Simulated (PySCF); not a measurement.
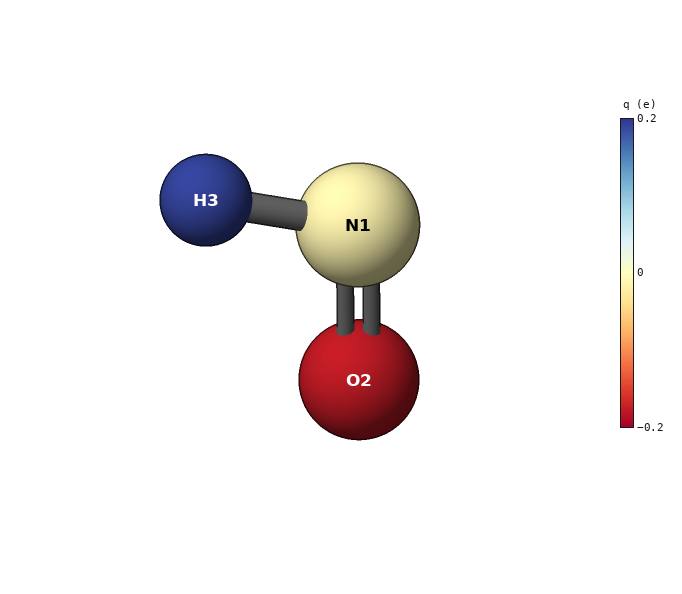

Atoms are coloured by their Mulliken charges. The computed structure is the end point of a PBE0/def2-TZVP optimisation. Properties computed with RKS-based PBE0, N def2-TZVP, O def2-TZVP, H def2-TZVP; non-relativistic; density fitting (PySCF 2.14.0).

Give the Mulliken charges atom by atom.

| atom | value (e) |
| --- | --- |
| N1 | −0.01 |
| O2 | −0.18 |
| H3 | 0.19 |

Mulliken values depend strongly on the basis set and can even reverse the polarity of a bond.

The PySCF run behind this (3 atoms in its input) needed 10 s (wall time) on 2 threads of Arm Neoverse V1. The host was shared, so the time is rough.
